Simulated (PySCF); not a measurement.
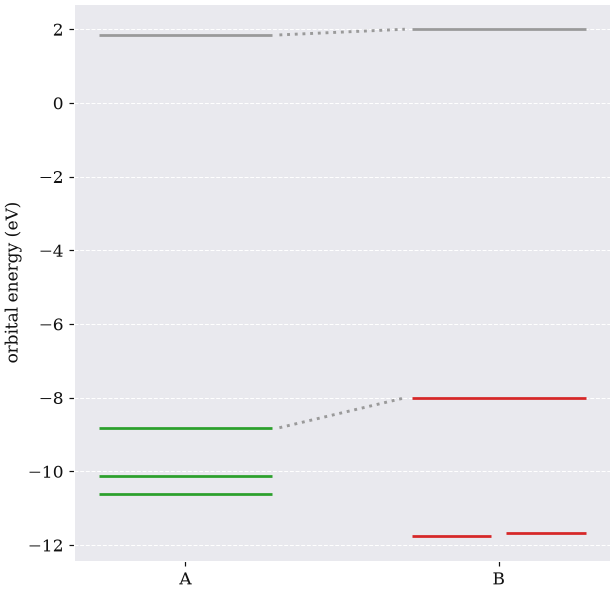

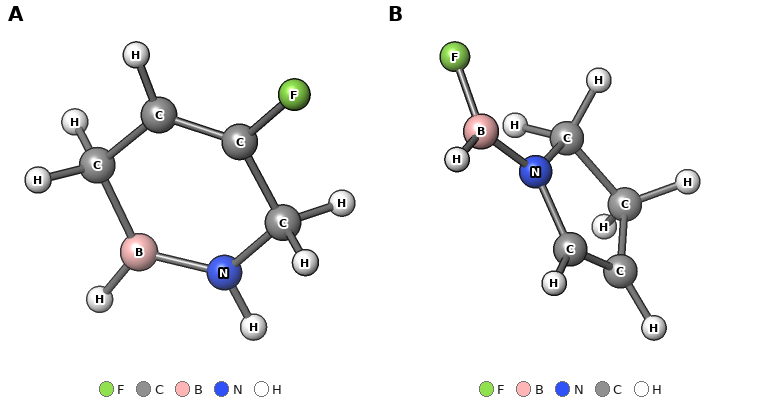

Related molecules: A is C₄H₇BFN, SMILES FC1=CCBNC1; B is C₄H₇BFN, SMILES FBN1C=CCC1. Frontier orbital energies, ωB97X-D/def2-SVPD, PySCF, at a GFN2-xTB geometry (no frequency check); drawn are at most three filled levels and, in grey, the LUMO with any level within 0.03 eV of it; dotted lines join the HOMOs and the LUMOs.

**What does the change do to the frontier levels?**

From A to B the HOMO rises by 0.81 eV and the LUMO rises by 0.15 eV, so the separation goes from 10.66 to 10.00 eV.

Caveats, for all or some of the runs: empty levels above zero depend strongly on the basis; one conformer of a flexible molecule; the tight-binding geometry is rougher than a DFT one and adds to the error.

Timing: of two timed runs behind this (TDDFT wB97X-D/def2-SVPD; inputs of 14 atoms), the shorter took 59 s of wall time and the longer 62 s, on one thread of Arm Neoverse N1. The hosts were shared with other jobs, which can slow a run.
